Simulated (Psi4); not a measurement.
**GaGeH5 (SMILES [GaH2][GeH3]): PBE/def2-SVPD**

What is the vertical singlet–triplet gap of GaGeH5 at PBE/def2-SVPD? 

The calculation is run with Psi4 1.11.

**1. The molecule**

GaGeH5 has 7 atoms, charge 0, and is taken as a singlet. As SMILES, `[GaH2][GeH3]`. The coordinates come from a PBE0-D4/def2-TZVP relaxation.

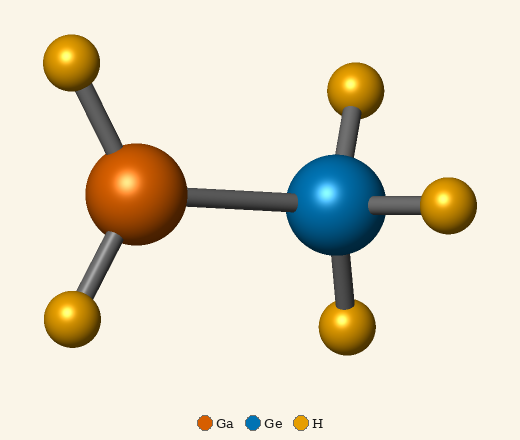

Viewed from a chosen angle; gallium orange, germanium blue, hydrogen amber.

**2. A single-point energy at PBE/def2-SVPD**

File calc.in:

```
memory 1.6 GB

molecule m {
  0 1
  Ga    -0.366500    -1.359600     0.111400
  Ge     0.277800     0.987900    -0.107400
  H      0.529900    -2.354300     0.935000
  H     -1.693000    -1.891700    -0.542800
  H     -0.307500     1.657300    -1.364600
  H     -0.246100     1.779800     1.109100
  H      1.805500     1.180600    -0.140600
  symmetry c1
}

set {
  basis                def2-SVPD
  puream               true
  e_convergence        1e-09
  d_convergence        1e-08
  scf_type             pk
  dft_radial_points    99
  dft_spherical_points 590
}

e_tot, wfn = energy("pbe", return_wfn=True)
oeprop(wfn, "MULLIKEN_CHARGES", "QUADRUPOLE", "DIPOLE", title="PBE")
print_variables()
```

Launch:

```
psi4 calc.in calc.out -n 1
```

calc.out, shortened:

```text
[...]
  Running in c1 symmetry.
[...]
  Nuclear repulsion =  294.590144747563386
[...]
  Multiplicity = 1
[...]
  Nalpha       = 34
  Nbeta        = 34
[...]
    Number of basis functions: 116
[...]
   @RKS iter   1: -4000.25473718156309   -2.72411e+00   3.14165e-02 ADIIS/DIIS
[...]
   @RKS iter  13: -4003.70652750903628   -2.13731e-11   2.56411e-09 DIIS
[...]
    Orbital Energies [Eh]
    ---------------------
    Doubly Occupied:
       1A   -397.011461     2A   -370.914717     3A    -49.143834
       4A    -45.333717     5A    -43.770760     6A    -43.770654
       7A    -43.770583     8A    -40.191633     9A    -40.187775
      10A    -40.187411    11A     -5.961589    12A     -5.278253
      13A     -4.179017    14A     -4.178701    15A     -4.178621
      16A     -3.613876    17A     -3.601690    18A     -3.600554
      19A     -1.085109    20A     -1.084815    21A     -1.083354
      22A     -1.082424    23A     -1.082372    24A     -0.745636
      25A     -0.741014    26A     -0.739965    27A     -0.735476
      28A     -0.733535    29A     -0.502385    30A     -0.399058
      31A     -0.304687    32A     -0.303444    33A     -0.269243
      34A     -0.240871
[...]
  @RKS Final Energy: -4003.70652750903628
   => Energetics <=
    Nuclear Repulsion Energy =            294.5901447475633859
    One-Electron Energy =               -6168.0185495452496980
    Two-Electron Energy =                2024.9424164160129749
    DFT Exchange-Correlation Energy =    -155.2205391273628550
    Empirical Dispersion Energy =           0.0000000000000000
    VV10 Nonlocal Energy =                  0.0000000000000000
    Total Energy =                      -4003.7065275090362775
[...]
 Multipole Moments:
 ------------------------------------------------------------------------------------
     Multipole            Electronic (a.u.)      Nuclear  (a.u.)        Total (a.u.)
 ------------------------------------------------------------------------------------
 L = 1.  Multiply by 2.5417464519 to convert [e a0] to [Debye]
 Dipole X            :          0.4557810           -0.4747123           -0.0189313
 Dipole Y            :          1.4648664           -1.5577713           -0.0929049
 Dipole Z            :         -0.2599121            0.2540521           -0.0058600
 Magnitude           :                                                    0.0949951
 L = 2.  Multiply by 1.3450342976 to convert [e a0^2] to [Debye ang]
 Quadrupole XX       :        -75.9596182           46.8271096          -29.1325085
 Quadrupole XY       :        -97.0895087           96.4725092           -0.6169995
[...]
  Mulliken Charges: (a.u.)
   Center  Symbol    Alpha    Beta     Spin     Total
       1    GA    15.55718 15.55718  0.00000 -0.11435
       2    GE    16.26004 16.26004  0.00000 -0.52008
       3     H     0.46209  0.46209  0.00000  0.07582
       4     H     0.46149  0.46149  0.00000  0.07701
       5     H     0.41874  0.41874  0.00000  0.16252
       6     H     0.42128  0.42128  0.00000  0.15743
       7     H     0.41918  0.41918  0.00000  0.16165
   Total alpha = 34.00000, Total beta = 34.00000, Total charge = -0.00000
  Variable Map:
[...]
```

It took 14 s on 1 thread of AMD EPYC 9R45 (Zen 5), shared host; peak memory 0.71 GiB.

**3. The triplet: energy and gradient at UPBE/def2-SVPD**

File input.json:

```json
{
  "schema_name": "qcschema_input",
  "schema_version": 1,
  "molecule": {
    "schema_name": "qcschema_molecule",
    "schema_version": 2,
    "symbols": ["Ga", "Ge", "H", "H", "H", "H", "H"],
    "geometry": [-0.69258462, -2.56927164, 0.21051549, 0.52496592, 1.86686044, -0.20295659, 1.00136587, -4.44898222, 1.76689393, -3.19930633, -3.57479491, -1.02574334, -0.58109078, 3.13184311, -2.57872027, -0.4650616, 3.36333456, 2.09589524, 3.41190052, 2.23101066, -0.26569549],
    "molecular_charge": 0,
    "molecular_multiplicity": 3,
    "fix_symmetry": "c1",
    "fix_com": true,
    "fix_orientation": true
  },
  "driver": "gradient",
  "model": {
    "method": "pbe",
    "basis": "def2-SVPD"
  },
  "keywords": {
    "reference": "uks",
    "puream": true,
    "e_convergence": 1e-09,
    "d_convergence": 1e-08,
    "scf_type": "pk",
    "dft_radial_points": 99,
    "dft_spherical_points": 590,
    "maxiter": 100
  }
}
```

Launch:

```
psi4 --qcschema input.json -n 1 --memory 1600MB
```

stdout, shortened:

```text
[...]
  Running in c1 symmetry.
[...]
  Nuclear repulsion =  294.590144761275951
[...]
  Multiplicity = 3
[...]
  Nalpha       = 35
  Nbeta        = 33
[...]
    Number of basis functions: 116
[...]
   @UKS iter   1: -3999.97468547954804   -2.44406e+00   3.15150e-02 ADIIS/DIIS
[...]
   @UKS iter  19: -4003.57791371074018    9.09495e-12   5.96547e-09 DIIS
[...]
   @S^2 Observed:                2.002422482E+00
[...]
  @UKS Final Energy: -4003.57791371074018
   => Energetics <=
    Nuclear Repulsion Energy =            294.5901447612759512
    One-Electron Energy =               -6166.3802304562732388
    Two-Electron Energy =                2023.3815358366734927
    DFT Exchange-Correlation Energy =    -155.1693638524167511
    Empirical Dispersion Energy =           0.0000000000000000
    VV10 Nonlocal Energy =                  0.0000000000000000
    Total Energy =                      -4003.5779137107401766
[...]
 Multipole Moments:
 ------------------------------------------------------------------------------------
     Multipole            Electronic (a.u.)      Nuclear  (a.u.)        Total (a.u.)
 ------------------------------------------------------------------------------------
 L = 1.  Multiply by 2.5417464519 to convert [e a0] to [Debye]
 Dipole X            :          4.7267069           -4.5034061            0.2233008
 Dipole Y            :         20.0775442          -19.2054756            0.8720686
 Dipole Z            :         -0.0769940            0.0239994           -0.0529946
 Magnitude           :                                                    0.9017623
[...]
  -Total Gradient:
     Atom            X                  Y                   Z
    ------   -----------------  -----------------  -----------------
       1        0.008137664997     0.032762169928    -0.001250829915
       2       -0.006127830417    -0.023092370200     0.002042069714
       3       -0.010470249460    -0.008586638572    -0.003995445032
       4        0.004796614136    -0.011766646831     0.006167070682
       5        0.005281552896     0.004838911650     0.005224531091
       6        0.003939007167    -0.000802055989    -0.007328237820
       7       -0.005556079124     0.006648545058    -0.000858804114
[...]
```

The result, in JSON:

```text
{
 "driver": "gradient",
 "model": {
  "method": "pbe",
  "basis": "def2-SVPD"
 },
 "success": true,
 "return_result": [0.008137664996796681, 0.03276216992794492, -0.0012508299150996798, -0.006127830416735236, -0.023092370200258235, 0.0020420697137791526, -0.010470249459660963, -0.008586638572211647, -0.00399544503248013, 0.00479661413590754, -0.011766646830736846, 0.006167070681743762, 0.005281552896206361, 0.004838911650310404, 0.005224531090581491, 0.003939007167379667, -0.0008020559887997741, -0.0073282378196800335, -0.005556079123665486, 0.00664854505836519, -0.0008588041144239784],
 "properties": {
  "calcinfo_nbasis": 116,
  "calcinfo_nmo": 116,
  "calcinfo_nalpha": 35,
  "calcinfo_nbeta": 33,
  "calcinfo_natom": 7,
  "nuclear_repulsion_energy": 294.59014476127595,
  "return_energy": -4003.57791371074,
  "return_gradient": [0.008137664996796681, 0.03276216992794492, -0.0012508299150996798, -0.006127830416735236, -0.023092370200258235, 0.0020420697137791526, -0.010470249459660963, -0.008586638572211647, -0.00399544503248013, 0.00479661413590754, -0.011766646830736846, 0.006167070681743762, 0.005281552896206361, 0.004838911650310404, 0.005224531090581491, 0.003939007167379667, -0.0008020559887997741, -0.0073282378196800335, -0.005556079123665486, 0.00664854505836519, -0.0008588041144239784],
  "scf_one_electron_energy": -6166.380230456273,
  "scf_two_electron_energy": 2023.3815358366735,
  "scf_xc_energy": -155.16936385241675,
  "scf_dipole_moment": [0.22330080183466094, 0.872068593063343, -0.05299460065930073],
  "scf_total_energy": -4003.57791371074,
  "scf_total_gradient": [0.008137664996796681, 0.03276216992794492, -0.0012508299150996798, -0.006127830416735236, -0.023092370200258235, 0.0020420697137791526, -0.010470249459660963, -0.008586638572211647, -0.00399544503248013, 0.00479661413590754, -0.011766646830736846, 0.006167070681743762, 0.005281552896206361, 0.004838911650310404, 0.005224531090581491, 0.003939007167379667, -0.0008020559887997741, -0.0073282378196800335, -0.005556079123665486, 0.00664854505836519, -0.0008588041144239784],
  "scf_iterations": 19
 }
}
```

Wall time 37 s (1 thread of AMD EPYC 9R45 (Zen 5), shared host); peak memory 0.71 GiB.

**4. Summary of results**

At PBE/def2-SVPD:

| quantity | value |
| --- | --- |
| singlet: total energy | -4003.70653 Eh |
| singlet: dipole moment | 0.24 D |
| singlet: HOMO energy | -6.55 eV |
| singlet: LUMO energy | -2.91 eV |
| singlet: HOMO–LUMO gap | 3.65 eV |
| triplet: total energy | -4003.57791 Eh |
| triplet: dipole moment | 2.29 D |
| triplet: HOMO energy (highest over α and β) | -3.32 eV |
| triplet: ⟨S²⟩ | 2.002 |
| triplet: largest force on an atom | 1.737 eV/Å |
| vertical energy of the triplet above the singlet | 3.500 eV |

At this shape the triplet lies 3.50 eV (338 kJ/mol) above the singlet. Mulliken charges (singlet) run from -0.52 on Ge2 to +0.16 on H5; in a basis this large or diffuse they mean little.
